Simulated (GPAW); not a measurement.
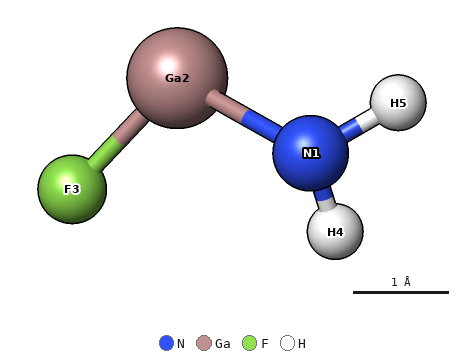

The starting structure (ball-and-stick view, seen at a tilt; atoms are numbered from 1 in the order of the input). Sticks mark near contacts.

Run report: GaNH2F, geometry relaxation (part 1 of 5)

The run: geometry relaxation of GaNH2F, multiplicity 2. Method and program: RPBE/plane waves, UKS, dispersion D3(0), scalar-relativistic datasets (GPAW 26.7.0).

The atoms were displaced at random from an optimised geometry.

## The program's output
```
__  _  _
 | _ |_)|_||  |
 |__||  | ||/\| - 26.7.0

units:  Angstrom and eV
cores:  1
OpenMP: False

Versions:
  Python: 3.12.14
  ASE:    3.29.0
  Numpy:  2.5.5
  Scipy:  1.18.1
  Libxc:  7.0.0

        _gpaw.cpython-312-aarch64-linux-gnu.so

Input parameters:
  mode=PW(ecut=450.00000000000006),
  maxiter=80,
  occupations=Occupations(name='fermi-dirac', width=0.1, fixmagmom=True),
  symmetry=Symmetry(point_group=False, time_reversal=False),
  xc=XC(name='RPBE')

Diagonalizing LCAO Hamiltonian
Converting LCAO to pw mode
         .-------------------------------.
        /|                               |
       / |                               |
      /  |                               |
     /   |                               |
    /    |                               |
   /     |                               |
  /      |                               |
 *       |                               |
 |       |                               |
 |       |                               |
 |       |          H Ga                 |
 |       |           NF                  |
 |       |         H                     |
 |       |                               |
 |       |                               |
 |       .-------------------------------.
 |      /                               /
 |     /                               /
 |    /                               /
 |   /                               /
 |  /                               /
 | /                               /
 |/                               /
 *-------------------------------*

Atoms  # Å, Bohr magnetons
|   | symbol |        x |        y |        z |    initial magnetic moments |
|---|--------|----------|----------|----------|-----------------------------|
| 0 |      N | 6.191962 | 7.338616 | 5.886743 | ( 0.0000,  0.0000,  0.3333) |
| 1 |     Ga | 7.072817 | 6.516509 | 7.491818 | ( 0.0000,  0.0000,  0.3333) |
| 2 |      F | 7.504816 | 4.904447 | 7.210636 | ( 0.0000,  0.0000,  0.3333) |
| 3 |      H | 5.613997 | 6.718492 | 5.508182 | ( 0.0000,  0.0000,  0.0000) |
| 4 |      H | 5.495185 | 8.095553 | 6.170216 | ( 0.0000,  0.0000,  0.0000) |

Unit cell  # Å
| periodic |         x |         y |         z |   lengths |    angles |
|----------|-----------|-----------|-----------|-----------|-----------|
|       no | 13.000000 |  0.000000 |  0.000000 | 13.000000 | 90.000000 |
|       no |  0.000000 | 13.000000 |  0.000000 | 13.000000 | 90.000000 |
|       no |  0.000000 |  0.000000 | 13.000000 | 13.000000 | 90.000000 |

Number of symmetries: 1
Symmetry operations  # r_c * U_cc + t_c -> r_c
|   | kind |            matrix            |
|---|------|------------------------------|
| 0 |  E   |  1, 0, 0,  0, 1, 0,  0, 0, 1 |

BZ-sampling:
  Number of BZ points: 1
  Number of IBZ points: 1

  Monkhorst-Pack size: [1, 1, 1]
  Monkhorst-Pack shift: [0, 0, 0]

K-points  # in reciprocal-cell coordinates
|   |                                coordinates |     weight |
|---|--------------------------------------------|------------|
| 0 | (  0.00000000,   0.00000000,   0.00000000) | 1.00000000 |

Plane wave coefficients: 23749
Cutoff: 450.00000000000006 eV

Spin-components: 2 (collinear spins)
Bands:           14
Projectors:      21
Spin-degeneracy: 1
Datatype:        float64

  Storage: CPU
  Wave functions: 10_639_552 bytes (10_639_552 per core)
  Projectors: 12_159_488 bytes (12_159_488 per core)

Parallelization:
  kpt:    1
  domain: 1
  band:   1

Density:
  Valence electrons: 17.0
  Components: 2
  Grid points: [64 64 64]
  Charge: 0.0  # |e|

Potential:
  Grid points: [64 64 64]

species:
  N:
    name:    Nitrogen
    Z:       7.0
    valence: 5
    core:    2
    charge:  0.0  # [|e|]
    file:    N.RPBE.gz
    compensation charges:
      type: gauss
      rc: 0.18  # [Å]
      lmax: 2
    cutoffs:
      filter: 1.11  # [Å]
      core: 0.96  # [Å]
    projectors
    | kind |    occ | energy [eV] | rcut [Å] |
    |------|--------|-------------|----------|
    |   2s |  2.000 |     -18.658 |    0.603 |
    |   2p |  3.000 |      -7.050 |    0.529 |
    |    s |        |       8.553 |    0.603 |
    |    p |        |      20.161 |    0.529 |
    |    d |        |       0.000 |    0.577 |

    Using partial waves for N as LCAO basis

  Ga:
    name:    Gallium
    Z:       31.0
    valence: 3
    core:    28
    charge:  0.0  # [|e|]
    file:    Ga.RPBE.gz
    compensation charges:
      type: gauss
      rc: 0.37  # [Å]
      lmax: 2
    cutoffs:
      filter: 2.06  # [Å]
      core: 4.17  # [Å]
    projectors
    | kind |    occ | energy [eV] | rcut [Å] |
    |------|--------|-------------|----------|
    |   4s |  2.000 |      -8.878 |    1.164 |
    |   4p |  1.000 |      -2.543 |    1.164 |
    |    s |        |      18.334 |    1.164 |
    |    p |        |      24.668 |    1.164 |
    |    d |        |       0.000 |    1.164 |

    Using partial waves for Ga as LCAO basis

  F:
    name:    Fluorine
    Z:       9.0
    valence: 7
    core:    2
    charge:  0.0  # [|e|]
    file:    F.RPBE.gz
    compensation charges:
      type: gauss
      rc: 0.20  # [Å]
      lmax: 2
    cutoffs:
      filter: 1.14  # [Å]
      core: 0.74  # [Å]
    projectors
    | kind |    occ | energy [eV] | rcut [Å] |
    |------|--------|-------------|----------|
    |   2s |  2.000 |     -29.979 |    0.635 |
    |   2p |  5.000 |     -11.057 |    0.635 |
    |    s |        |      -2.768 |    0.635 |
    |    p |        |      16.154 |    0.635 |
    |    d |        |       0.000 |    0.635 |

    Using partial waves for F as LCAO basis

  H:
    name:    Hydrogen
    Z:       1.0
    valence: 1
    core:    0
    charge:  0.0  # [|e|]
    file:    H.RPBE.gz
    compensation charges:
      type: gauss
      rc: 0.15  # [Å]
      lmax: 2
    cutoffs:
      filter: 0.85  # [Å]
      core: 0.53  # [Å]
    projectors
    | kind |    occ | energy [eV] | rcut [Å] |
    |------|--------|-------------|----------|
    |   1s |  1.000 |      -6.572 |    0.476 |
    |    s |        |      20.639 |    0.476 |
    |    p |        |       0.000 |    0.476 |

    Using partial waves for H as LCAO basis

Reference energy: -57115.998398  # eV

eigensolver:
  PPCG
  Converge bands: occupied
  niter=2

density mixing:
  MSR1-Mixer
  Pratt-step length: 0.05
  Maximum mixing coefficient: 0.75
  Old densities: 10
  SVD Regularization: 0.005
  Good broyden scale: 1.0
  Trust region scale: 1.0
  Backstep threshold: 4.0
  History deletion threshold: 6.0
  Fourier metric: weight=20.0, sigma=0.015

occupation numbers:
  Fixed magnetic moment: 1.000
  Fermi-Dirac:
    width: 0.1000  # eV

poisson solver:
  ecut: 3600.0000000000005  # eV

xc functional:
  name: RPBE with 2 nearest neighbor stencil

Initialization done in: 1.544 s

convergence criteria:
- Maximum [total energy] change in last 3 cyles: 0.0005 eV / valence electron
- Maximum integral of absolute [dens]ity change: 0.0001 electrons / valence electron
- Maximum integral of absolute [eigenst]ate change: 4e-08 eV^2 / valence electron
maximum number of iterations: 80

SCF iterations
|iter     |     time |      energy | eigst |  dens |  magmom |
|---------|----------|-------------|-------|-------|---------|
|iter:   1| 00:00:02 |  -22.395857 | +0.26 |       |  +0.9838|
|iter:   2| 00:00:04 |  -21.514726 | -1.39 | -0.56 |  +0.9846|
|iter:   3| 00:00:05 |  -19.262351 | -0.35 | -0.60 |  +0.9930|
|iter:   4| 00:00:07 |  -19.197428 | -1.24 | -1.02 |  +0.9958|
|iter:   5| 00:00:09 |  -19.177087 | -1.66 | -1.25 |  +0.9982|
|iter:   6| 00:00:10 |  -19.172754 | -2.61 | -1.60 |  +0.9997|
|iter:   7| 00:00:12 |  -19.173430c| -3.63 | -2.13 |  +0.9999|
|iter:   8| 00:00:14 |  -19.173738c| -4.33 | -2.46 |  +1.0000|
|iter:   9| 00:00:15 |  -19.173760c| -5.38 | -3.15 |  +1.0000|
|iter:  10| 00:00:17 |  -19.173763c| -6.03 | -3.49 |  +1.0000|
|iter:  11| 00:00:19 |  -19.173763c| -6.98 | -4.03c|  +1.0000|
|iter:  12| 00:00:20 |  -19.173763c| -7.45c| -4.42c|  +1.0000|

Converged in 12 steps
SCF loop duration: 18.768 s (1.564 s/step)
Energy contributions relative to reference atoms: (reference = -57115.998398)

Energy contributions:
  Kinetic:          33.224148
  Coulomb:         -30.569799
  Zero:              0.256263
  External:          0.000000
  Xc:              -22.084360
  Entropy:          -0.000030
  Spinorbit:         0.000000
  ----------------------------
  Free energy:     -19.173778
  Extrapolated:    -19.173763

dipole moment: (-0.295932, 0.324423, 0.158741)  # |e|*Ang

Total magnetic moment: (0.000000, 0.000000, 0.999998)

Local magnetic moments
|        x |        y |         z |
|----------|----------|-----------|
| 0.000000 | 0.000000 |  0.112848 |  # N    0
| 0.000000 | 0.000000 |  0.239517 |  # Ga   1
| 0.000000 | 0.000000 |  0.058193 |  # F    2
| 0.000000 | 0.000000 |  0.001739 |  # H    3
| 0.000000 | 0.000000 | -0.002237 |  # H    4

Fermi levels: -3.909, -5.314
Eigenvalues  # (at kpt = [0.000, 0.000, 0.000])
| band index |      eig [eV] | occ [0-1] |      eig [eV] | occ [0-1] |
|------------|---------------|-----------|---------------|-----------|
|          0 |       -28.206 |     1.000 |       -28.069 |     1.000 |
|          1 |       -21.333 |     1.000 |       -20.982 |     1.000 |
|          2 |       -11.432 |     1.000 |       -11.228 |     1.000 |
|          3 |       -11.344 |     1.000 |       -11.128 |     1.000 |
|          4 |        -9.479 |     1.000 |        -9.204 |     1.000 |
|          5 |        -9.075 |     1.000 |        -9.008 |     1.000 |
|          6 |        -8.793 |     1.000 |        -8.623 |     1.000 |
|          7 |        -6.841 |     1.000 |        -6.450 |     1.000 |
|          8 |        -5.359 |     1.000 |        -4.182 |     0.000 |
|          9 |        -1.710 |     0.000 |        -1.158 |     0.000 |
|         10 |        -0.710 |     0.000 |        -0.541 |     0.000 |
|         11 |        -0.134 |     0.000 |         0.087 |     0.000 |
|         12 |        -0.093 |     0.000 |         0.185 |     0.000 |
|         13 |         0.581 |     0.000 |         0.693 |     0.000 |

Gap: 2.473 eV
Transition (v -> c):
  (s=1, k=0, n=8, [0.00, 0.00, 0.00]) -> (s=0, k=0, n=9, [0.00, 0.00, 0.00])
No difference between direct/indirect transitions
vacuum-level: 0.183  # V

Forces  # eV/Ang
|        x |        y |        z |
|----------|----------|----------|
|  2.68441 |  4.86329 |  3.01811 |  # N    0
| -1.73425 |  5.31148 |  0.46847 |  # Ga   1
|  1.46143 | -5.14561 | -0.87406 |  # F    2
| -3.51537 | -4.53253 | -2.54617 |  # H    3
|  1.11516 | -0.55120 | -0.05295 |  # H    4

Force computation time: 0.651  # s
                 Step     Time          Energy          fmax
LBFGSLineSearch:    0 00:00:21      -19.215359        6.315917
         .-------------------------------.
        /|                               |
       / |                               |
      /  |                               |
     /   |                               |
    /    |                               |
   /     |                               |
  /      |                               |
 *       |                               |
 |       |                               |
 |       |                               |
 |       |          H Ga                 |
 |       |           NF                  |
 |       |         H                     |
 |       |                               |
 |       |                               |
 |       .-------------------------------.
 |      /                               /
 |     /                               /
 |    /                               /
 |   /                               /
 |  /                               /
 | /                               /
 |/                               /
 *-------------------------------*

Atoms  # Å, Bohr magnetons
|   | symbol |        x |        y |        z |    initial magnetic moments |
|---|--------|----------|----------|----------|-----------------------------|
| 0 |      N | 6.230374 | 7.407936 | 5.929873 | ( 0.0000,  0.0000,  0.1128) |
| 1 |     Ga | 7.048544 | 6.592118 | 7.499120 | ( 0.0000,  0.0000,  0.2395) |
| 2 |      F | 7.525531 | 4.831161 | 7.197977 | ( 0.0000,  0.0000,  0.0582) |
| 3 |      H | 5.563612 | 6.653636 | 5.471510 | ( 0.0000,  0.0000,  0.0017) |
| 4 |      H | 5.510876 | 8.087985 | 6.169307 | ( 0.0000,  0.0000, -0.0022) |

Unit cell  # Å
| periodic |         x |         y |         z |   lengths |    angles |
|----------|-----------|-----------|-----------|-----------|-----------|
|       no | 13.000000 |  0.000000 |  0.000000 | 13.000000 | 90.000000 |
|       no |  0.000000 | 13.000000 |  0.000000 | 13.000000 | 90.000000 |
|       no |  0.000000 |  0.000000 | 13.000000 | 13.000000 | 90.000000 |

Initialization done in: 1.194 s

convergence criteria:
- Maximum [total energy] change in last 3 cyles: 0.0005 eV / valence electron
- Maximum integral of absolute [dens]ity change: 0.0001 electrons / valence electron
- Maximum integral of absolute [eigenst]ate change: 4e-08 eV^2 / valence electron
maximum number of iterations: 80

SCF iterations
|iter     |     time |      energy | eigst |  dens |  magmom |
|---------|----------|-------------|-------|-------|---------|
|iter:   1| 00:00:23 |  -20.404749 | -0.53 |       |  +0.9984|
|iter:   2| 00:00:24 |  -20.286357 | -2.22 | -1.16 |  +0.9985|
|iter:   3| 00:00:26 |  -19.869435 | -1.45 | -1.21 |  +0.9989|
|iter:   4| 00:00:28 |  -19.778735 | -2.09 | -1.58 |  +0.9995|
|iter:   5| 00:00:29 |  -19.769650 | -2.87 | -2.08 |  +0.9997|
|iter:   6| 00:00:31 |  -19.768572 | -3.68 | -2.19 |  +1.0000|
|iter:   7| 00:00:33 |  -19.768529c| -4.50 | -2.79 |  +1.0000|
|iter:   8| 00:00:34 |  -19.768524c| -5.41 | -3.06 |  +1.0000|
|iter:   9| 00:00:36 |  -19.768526c| -6.26 | -3.30 |  +1.0000|
|iter:  10| 00:00:38 |  -19.768526c| -7.33 | -3.90 |  +1.0000|
|iter:  11| 00:00:40 |  -19.768526c| -8.07c| -4.28c|  +1.0000|

Converged in 11 steps
SCF loop duration: 17.351 s (1.577 s/step)
Energy contributions relative to reference atoms: (reference = -57115.998398)

Energy contributions:
  Kinetic:          16.233417
  Coulomb:         -16.997130
  Zero:              0.229837
  External:          0.000000
  Xc:              -19.234640
  Entropy:          -0.000018
  Spinorbit:         0.000000
  ----------------------------
  Free energy:     -19.768535
  Extrapolated:    -19.768526

dipole moment: (-0.380527, 0.503361, 0.129463)  # |e|*Ang

Total magnetic moment: (0.000000, 0.000000, 0.999999)

Local magnetic moments
|        x |        y |         z |
|----------|----------|-----------|
| 0.000000 | 0.000000 |  0.111346 |  # N    0
| 0.000000 | 0.000000 |  0.240600 |  # Ga   1
| 0.000000 | 0.000000 |  0.070811 |  # F    2
| 0.000000 | 0.000000 |  0.000886 |  # H    3
| 0.000000 | 0.000000 | -0.001745 |  # H    4

Fermi levels: -4.101, -5.588
Eigenvalues  # (at kpt = [0.000, 0.000, 0.000])
| band index |      eig [eV] | occ [0-1] |      eig [eV] | occ [0-1] |
|------------|---------------|-----------|---------------|-----------|
|          0 |       -27.262 |     1.000 |       -27.097 |     1.000 |
|          1 |       -21.125 |     1.000 |       -20.771 |     1.000 |
|          2 |       -11.349 |     1.000 |       -11.158 |     1.000 |
|          3 |       -10.941 |     1.000 |       -10.653 |     1.000 |
|          4 |        -9.289 |     1.000 |        -8.984 |     1.000 |
|          5 |        -8.247 |     1.000 |        -8.165 |     1.000 |
|          6 |        -8.135 |     1.000 |        -8.022 |     1.000 |
|          7 |        -7.170 |     1.000 |        -6.781 |     1.000 |
|          8 |        -5.552 |     1.000 |        -4.402 |     0.000 |
|          9 |        -1.857 |     0.000 |        -1.303 |     0.000 |
|         10 |        -0.878 |     0.000 |        -0.701 |     0.000 |
|         11 |        -0.307 |     0.000 |         0.007 |     0.000 |
|         12 |        -0.100 |     0.000 |         0.109 |     0.000 |
|         13 |         0.527 |     0.000 |         0.639 |     0.000 |

Gap: 2.544 eV
Transition (v -> c):
  (s=1, k=0, n=8, [0.00, 0.00, 0.00]) -> (s=0, k=0, n=9, [0.00, 0.00, 0.00])
No difference between direct/indirect transitions
vacuum-level: 0.186  # V
```

Run time: the GPAW run behind this (5 atoms in its input) took 8 min of wall time on one thread of Arm Neoverse V2. The host was shared with other jobs, which can slow a run.
